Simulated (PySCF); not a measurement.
Atomic calculation, with input and output: Ta³⁺

System: Ta³⁺, configuration 1s2 2s2 2p6 3s2 3p6 3d10 4s2 4p6 4d10 4f14 5s2 5p6 5d2, multiplicity 3.
Method: unrestricted PBE, aug-cc-pwCVDZ-PP with ECP60, scalar-relativistic core potential (PySCF).

Input:
```python
from pyscf import gto, scf, dft, mp, cc
mol = gto.M(atom="Ta 0 0 0", charge=3, spin=2, symmetry="D2h",
            basis="aug-cc-pwCVDZ-PP",
            ecp="aug-cc-pwCVDZ-PP")
mf = dft.UKS(mol, xc="PBE")
mf.irrep_nelec = {'Ag': (2, 1), 'B1g': (1, 0), 'B1u': (1, 1), 'B2u': (1, 1), 'B3u': (1, 1)}
mf.kernel()
```

The script is an equivalent of what the driver set up; the driver started from orbitals of its own, so the log can be shorter than this script's would be, and it computed the properties (radii, ⟨L²⟩, response) afterwards. It held the occupations shell by shell, which the script's counts by irreducible representation don't always enforce.

The program's output (extracts):
```
damping factor = 0
level_shift factor = 0
DIIS = <class 'pyscf.scf.diis.CDIIS'>
diis_start_cycle = 1
diis_space = 10
diis_damp = 0
SCF conv_tol = 1e-09
SCF conv_tol_grad = None
number electrons alpha = 6  beta = 4
XC functionals = PBE
    J. P. Perdew, K. Burke, and M. Ernzerhof.,  Phys. Rev. Lett. 77, 3865 (1996)
    J. P. Perdew, K. Burke, and M. Ernzerhof.,  Phys. Rev. Lett. 78, 1396 (1997)
    J. P. Perdew, K. Burke, and M. Ernzerhof.,  Phys. Rev. Lett. 77, 3865 (1996)
    J. P. Perdew, K. Burke, and M. Ernzerhof.,  Phys. Rev. Lett. 78, 1396 (1997)
cycle= 1 E= -55.5824519418885  delta_E= -0.0031  |g|= 0.0127  |ddm|= 0.821
cycle= 2 E= -55.5824925950915  delta_E= -4.07e-05  |g|= 0.00465  |ddm|= 0.177
cycle= 3 E= -55.5824995745288  delta_E= -6.98e-06  |g|= 9.17e-05  |ddm|= 0.0483
cycle= 4 E= -55.5824995773059  delta_E= -2.78e-09  |g|= 3.16e-06  |ddm|= 0.00108
cycle= 5 E= -55.5824995773093  delta_E= -3.38e-12  |g|= 6.12e-08  |ddm|= 3.13e-05
converged SCF energy = -55.5824995773093  <S^2> = 2.0006041  2S+1 = 3.0004027
```

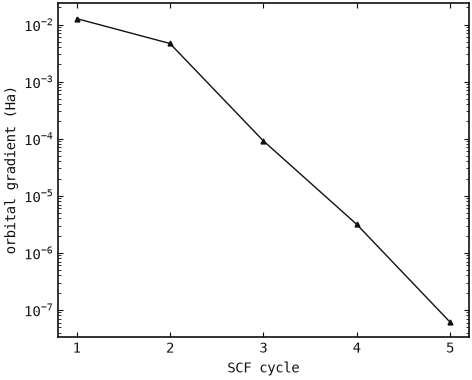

Convergence: orbital gradient against the SCF cycle. The residual falls at every step. It goes from 0.013 to 6.1×10⁻⁸ in 5 steps.

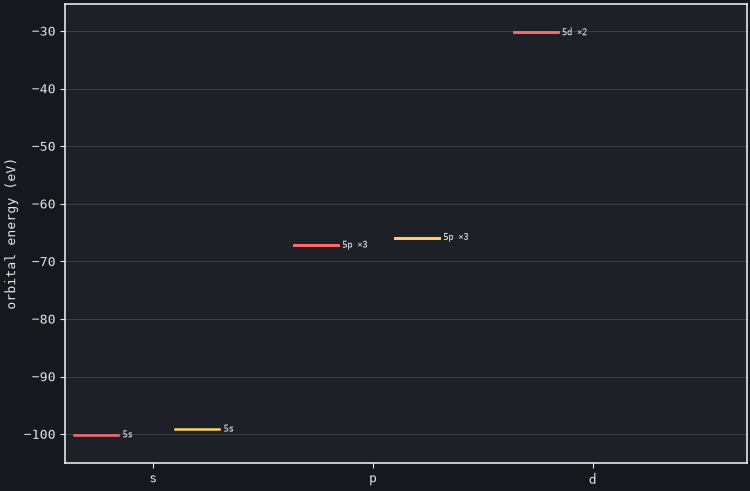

Orbital energies of the mean field, from the top down to −100.1 eV, by angular momentum, α spin at the left of each column and β at the right; ×n counts the orbitals under one label. The highest filled orbital is 5d α at −30.2 eV, the lowest empty one d α at −29.4 eV.

Key numbers:

| quantity | value |
| --- | --- |
| outcome | converged |
| total energy (valence electrons, under a core potential) | −55.582500 hartree |
| ⟨S²⟩ | 2.001 |
| ⟨L²⟩ | 12.00 |
| static polarisability | 7.43 bohr³ |
| C₆ of the like pair | 33.6 hartree bohr⁶ |
| SCF iterations | 5 |
| hardware | 1 CPU thread, shared host |
| CPU time | 6.7 s (integrals apart) |
